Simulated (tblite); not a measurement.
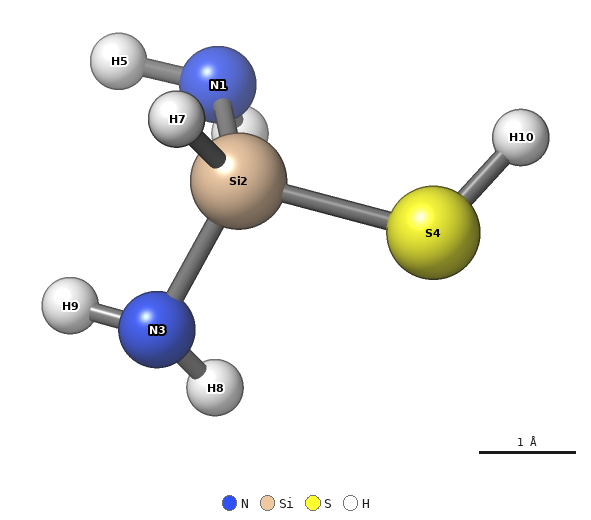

The input geometry (ball-and-stick view, seen at a tilt; atoms are numbered from 1 in the order of the input). Bond lengths as drawn: H–N 1.03 to 1.07 Å, H–S 1.38 Å, H–Si 1.46 Å, N–Si 1.76 to 1.79 Å and S–Si 2.13 Å.

Geometry relaxation, with input and output: SiN2H6S

The run: geometry relaxation of SiN2H6S. Method and program: GFN2-xTB geometry optimisation, gas phase (tblite 0.8.0).

It belongs to a series of runs on one base structure; here: H on Si replaced by SH.

### Output
```
step      E/eV     max force
  0    -378.38461    1.903
  1    -378.56297    0.890
  2    -378.63011    0.618
  3    -378.65907    0.545
  4    -378.70531    0.599
  5    -378.73942    0.646
  6    -378.77172    0.557
  7    -378.80754    0.909
  8    -378.85356    1.002
  9    -378.89109    0.684
 10    -378.91968    0.565
 11    -378.94175    0.460
 12    -378.95834    0.388
 13    -378.97290    0.346
 14    -378.98705    0.349
 15    -379.00265    0.573
 16    -379.02370    0.663
 17    -379.04026    0.446
 18    -379.04741    0.190
 19    -379.05117    0.181
 20    -379.05419    0.210
 21    -379.05798    0.287
 22    -379.06302    0.283
 23    -379.06847    0.133
 24    -379.06996    0.112
 25    -379.07134    0.135
 26    -379.07295    0.110
 27    -379.07417    0.086
 28    -379.07490    0.088
 29    -379.07554    0.090
 30    -379.07658    0.108
 31    -379.07864    0.133
 32    -379.08145    0.372
 33    -379.08511    0.240
 34    -379.08972    0.180
 35    -379.09439    0.209
 36    -379.09575    0.248
 37    -379.10007    0.133
 38    -379.10371    0.120
 39    -379.10571    0.132
 40    -379.10708    0.107
 41    -379.10775    0.074
 42    -379.10822    0.043
 43    -379.10843    0.035
 44    -379.10859    0.045
 45    -379.10874    0.045
 46    -379.10894    0.053
 47    -379.10921    0.069
 48    -379.10949    0.059
 49    -379.10968    0.048
 50    -379.10984    0.055
 51    -379.11008    0.060
 52    -379.11054    0.095
 53    -379.11123    0.114
 54    -379.11191    0.084
 55    -379.11228    0.037
 56    -379.11240    0.029
 57    -379.11251    0.035
 58    -379.11272    0.049
 59    -379.11306    0.051
 60    -379.11348    0.049
 61    -379.11370    0.020
 62    -379.11375    0.034
 63    -379.11379    0.019
 64    -379.11381    0.016
 65    -379.11387    0.022
 66    -379.11390    0.022
 67    -379.11397    0.020
 68    -379.11401    0.012
 69    -379.11402    0.007
```

### Trajectory as extended XYZ (Å, eV, eV/Å), 10 of the 70 frames kept, from step=0 to step=69
```
10
Properties=species:S:1:pos:R:3:forces:R:3 step=0 energy=-378.38461
N    -0.3207    1.4241   -0.2068   -1.8130   0.0270  -0.4660
Si    0.2189   -0.0739    0.5382   -1.0840  -0.1810  -0.1490
N    -0.9104   -1.3675    0.0194    0.5140   1.2540   0.1000
S     2.1465   -0.7125   -0.1195    0.9790   0.1020  -0.3710
H    -1.2756    1.6825    0.1948    1.7610  -0.2190  -0.6880
H    -0.4916    1.3200   -1.2402    0.3930   0.2940   1.3300
H     0.1116    0.0535    1.9919    0.1500  -0.0040  -0.2700
H    -0.6381   -1.6878   -0.9206   -0.7410   0.0450   0.6550
H    -1.8662   -0.9573    0.0725    0.9440  -0.9060  -0.4890
H     3.0345    0.3235   -0.3521   -1.1010  -0.4110   0.3490
10
Properties=species:S:1:pos:R:3:forces:R:3 step=8 energy=-378.85356
N    -0.3130    1.4661   -0.2039    0.3240  -0.3870   0.0760
Si    0.2348   -0.0569    0.4861   -0.9990  -0.0350  -0.0730
N    -0.8470   -1.3320    0.0033   -0.0670   0.0020  -0.1220
S     2.1351   -0.8027   -0.1682    0.0900   0.3940  -0.1080
H    -1.1829    1.8080    0.1831    0.2160   0.0060  -0.0360
H    -0.4023    1.4363   -1.2131    0.0550   0.1960   0.1000
H     0.1875    0.0742    1.9429    0.0920   0.0250  -0.2370
H    -0.6950   -1.8305   -0.8614    0.2840  -0.0740   0.1470
H    -1.8381   -1.1454    0.0497    0.0700   0.0380   0.2230
H     2.7299    0.3876   -0.2411   -0.0660  -0.1650   0.0300
10
Properties=species:S:1:pos:R:3:forces:R:3 step=15 energy=-379.00265
N    -0.2406    1.4585   -0.2061   -0.0340   0.1630  -0.0370
Si    0.1235   -0.0994    0.4345   -0.2710   0.1390  -0.0230
N    -0.8897   -1.3889   -0.0371   -0.0640  -0.0650   0.0630
S     2.0230   -0.7429   -0.2426    0.4840  -0.0330  -0.3050
H    -1.0235    1.9399    0.1990   -0.0380   0.1020   0.1120
H    -0.2632    1.6062   -1.2021    0.1390  -0.0370  -0.0810
H     0.2468    0.1019    1.8562   -0.1600  -0.0080   0.2990
H    -0.6285   -2.0143   -0.7779   -0.0660  -0.1080   0.0570
H    -1.8793   -1.3240    0.1039   -0.1210  -0.1450  -0.0580
H     2.5403    0.4676   -0.1503    0.1320  -0.0080  -0.0250
10
Properties=species:S:1:pos:R:3:forces:R:3 step=23 energy=-379.06847
N    -0.2293    1.4783   -0.1942   -0.0300   0.0620  -0.0560
Si    0.0717   -0.1074    0.4071    0.0240   0.0810  -0.0190
N    -0.9269   -1.4247   -0.0378    0.0390   0.0480  -0.0410
S     2.0067   -0.6667   -0.3768   -0.1330   0.0060   0.0090
H    -0.9455    2.0623    0.2029   -0.0090  -0.0870   0.0770
H    -0.1475    1.6742   -1.1785    0.0700  -0.0230  -0.0560
H     0.1537    0.0714    1.8470   -0.0210  -0.0580   0.0480
H    -0.6178   -2.1395   -0.6711    0.0210  -0.0540   0.0180
H    -1.9185   -1.4502    0.1135    0.0140   0.0240   0.0280
H     2.5621    0.5068   -0.1348    0.0230   0.0020  -0.0080
10
Properties=species:S:1:pos:R:3:forces:R:3 step=31 energy=-379.07864
N    -0.2182    1.4984   -0.1970   -0.0410   0.0170   0.0170
Si    0.0545   -0.0919    0.3996    0.1080   0.0000  -0.0490
N    -0.9269   -1.4014   -0.0898   -0.0710   0.0150  -0.1110
S     1.9670   -0.6509   -0.4211   -0.0290  -0.0530   0.0230
H    -0.9387    2.0750    0.2018   -0.0350  -0.0220   0.0050
H    -0.0971    1.7142   -1.1748    0.0190  -0.0470   0.0500
H     0.1207    0.0332    1.8488    0.0150   0.0340  -0.0090
H    -0.5925   -2.1969   -0.6028    0.0570   0.0220   0.0430
H    -1.8978   -1.4752    0.1425   -0.1010  -0.0200   0.0410
H     2.5378    0.5002   -0.1297    0.0790   0.0540  -0.0080
10
Properties=species:S:1:pos:R:3:forces:R:3 step=38 energy=-379.10371
N    -0.2244    1.5022   -0.1802    0.0180   0.0720   0.0410
Si    0.0658   -0.0884    0.3990   -0.0130   0.0080  -0.0700
N    -0.9648   -1.3169   -0.2140   -0.0510  -0.1030  -0.0290
S     1.9702   -0.6764   -0.4207   -0.0270   0.0220   0.0620
H    -1.0044    2.0212    0.1831   -0.0340   0.0130   0.0100
H    -0.0846    1.7244   -1.1536    0.0150  -0.0540   0.0310
H     0.1200    0.0145    1.8529    0.0610   0.0230  -0.0290
H    -0.5487   -2.1844   -0.5159   -0.1070   0.0140   0.0530
H    -1.8804   -1.4643    0.1796    0.0830  -0.0190  -0.0560
H     2.5601    0.4727   -0.1527    0.0560   0.0240  -0.0120
10
Properties=species:S:1:pos:R:3:forces:R:3 step=46 energy=-379.10894
N    -0.2208    1.5131   -0.1668   -0.0200   0.0020  -0.0110
Si    0.0589   -0.0889    0.3906    0.0460  -0.0040  -0.0270
N    -0.9711   -1.3186   -0.2306   -0.0060   0.0280   0.0210
S     1.9750   -0.6730   -0.4051   -0.0050   0.0100   0.0100
H    -1.0181    2.0190    0.1796   -0.0070  -0.0080   0.0100
H    -0.0852    1.7183   -1.1448    0.0130  -0.0020   0.0110
H     0.1400    0.0189    1.8426    0.0070  -0.0050  -0.0060
H    -0.5648   -2.1979   -0.5034    0.0140  -0.0400   0.0030
H    -1.8804   -1.4635    0.1734   -0.0400   0.0130  -0.0120
H     2.5753    0.4771   -0.1581   -0.0010   0.0060   0.0000
10
Properties=species:S:1:pos:R:3:forces:R:3 step=54 energy=-379.11191
N    -0.2356    1.5042   -0.1660    0.0350  -0.0110   0.0310
Si    0.0733   -0.0969    0.3753   -0.0650  -0.0070   0.0520
N    -0.9683   -1.3253   -0.2319    0.0070  -0.0050   0.0070
S     1.9944   -0.6618   -0.4089    0.0230  -0.0260  -0.0420
H    -1.0447    1.9912    0.1782   -0.0210  -0.0050  -0.0030
H    -0.0679    1.7451   -1.1294   -0.0030  -0.0090  -0.0210
H     0.1653   -0.0020    1.8294    0.0030   0.0140  -0.0140
H    -0.5853   -2.2343   -0.4381   -0.0200   0.0290   0.0170
H    -1.9047   -1.4099    0.1297    0.0460   0.0070  -0.0340
H     2.5825    0.4944   -0.1608   -0.0060   0.0120   0.0060
10
Properties=species:S:1:pos:R:3:forces:R:3 step=61 energy=-379.11370
N    -0.2349    1.5012   -0.1502   -0.0050  -0.0110  -0.0140
Si    0.0864   -0.1022    0.3798    0.0030   0.0050  -0.0090
N    -0.9583   -1.3212   -0.2369   -0.0070   0.0020  -0.0020
S     2.0035   -0.6546   -0.4296   -0.0120   0.0040   0.0040
H    -1.0779    1.9479    0.1682   -0.0020   0.0200   0.0000
H    -0.0619    1.7434   -1.1136    0.0000  -0.0110   0.0130
H     0.1880   -0.0058    1.8319    0.0120  -0.0030   0.0160
H    -0.6040   -2.2530   -0.3765    0.0170  -0.0020   0.0000
H    -1.9166   -1.3532    0.0686   -0.0050   0.0020  -0.0070
H     2.5845    0.5023   -0.1642   -0.0010  -0.0040  -0.0010
10
Properties=species:S:1:pos:R:3:forces:R:3 step=69 energy=-379.11402
N    -0.2384    1.4997   -0.1505    0.0040   0.0020   0.0000
Si    0.0828   -0.1013    0.3848    0.0010   0.0010  -0.0040
N    -0.9575   -1.3219   -0.2355    0.0040  -0.0020   0.0000
S     1.9967   -0.6538   -0.4322    0.0000   0.0010   0.0020
H    -1.0737    1.9604    0.1681    0.0010   0.0010   0.0020
H    -0.0614    1.7356   -1.1143   -0.0040   0.0020  -0.0020
H     0.1939   -0.0053    1.8369   -0.0010  -0.0030  -0.0010
H    -0.5971   -2.2512   -0.3788    0.0000   0.0040   0.0050
H    -1.9178   -1.3578    0.0624   -0.0050  -0.0040  -0.0020
H     2.5814    0.5003   -0.1634    0.0010  -0.0020  -0.0010
```

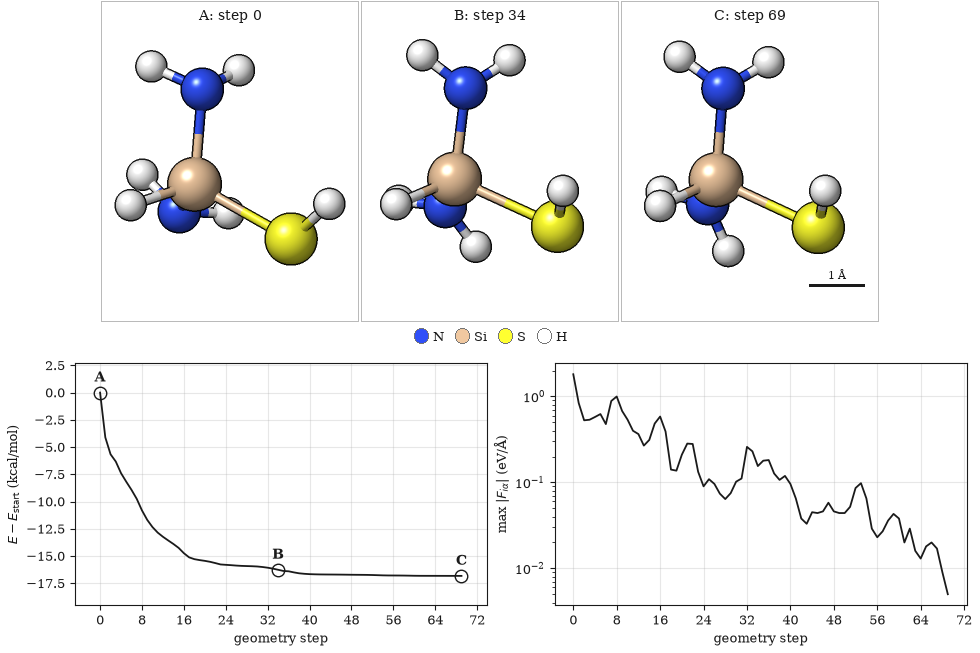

Frames of the relaxation (ball-and-stick view, seen at a tilt) above the curves, on which the letters mark them (steps are counted from 0).

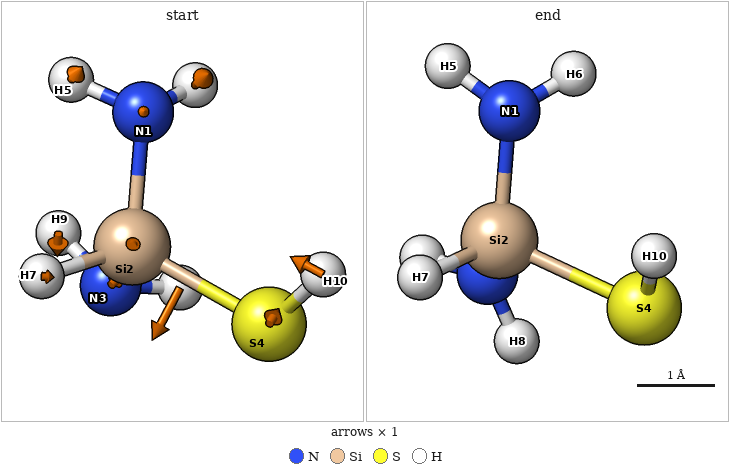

Before (left) and after (right) the relaxation, at one scale (ball-and-stick view, seen at a tilt). The orange arrows give the displacements, at true length. Over 69 geometry steps the energy falls by 16.8 kcal/mol. Largest force component: 1.8 eV/Å at the start, 0.005 eV/Å at the end. The atom that moves furthest after the best rigid fit is H8 (0.79 Å). Largest moves by element: H 0.79 Å, S 0.35 Å, N 0.26 Å, Si 0.21 Å. Among the contacts that change: Si2–N3 1.794 → 1.720 Å, S4–H10 1.384 → 1.321 Å, N1–H5 1.068 → 1.006 Å, N1–H6 1.053 → 1.008 Å. Among the angles that change: Si2–S4–H10 114.0° → 95.3°, Si2–N3–H9 106.2° → 119.7°, Si2–N1–H5 108.7° → 118.9°. (Atoms are counted from 1 in the order of the input.)

This output came from the following input.

### Input
```
{"job": {"kind": "relax", "xc": "GFN2-xTB", "basis": "xTB"}, "charge": 0, "multiplicity": 1}
N     -0.320700     1.424100    -0.206800
Si     0.218900    -0.073900     0.538200
N     -0.910400    -1.367500     0.019400
S      2.146500    -0.712500    -0.119500
H     -1.275600     1.682500     0.194800
H     -0.491600     1.320000    -1.240200
H      0.111600     0.053500     1.991900
H     -0.638100    -1.687800    -0.920600
H     -1.866200    -0.957300     0.072500
H      3.034500     0.323500    -0.352100
```

The first line tells a small driver script what to run in tblite; the rest is the geometry in Å.

Run as:
```bash
OMP_NUM_THREADS=1 python <driver script> task.json out
```

### Key numbers

- outcome: converged
- total energy: −379.1140 eV
- hardware: 1 CPU thread, shared host
- peak memory: 0.18 GiB

Cost: the GFN2-xTB geometry optimisation behind this (10 atoms in its input) took 0.47 s of wall time on one thread of Arm Neoverse N1. The machine was shared with other jobs, which can slow a run.
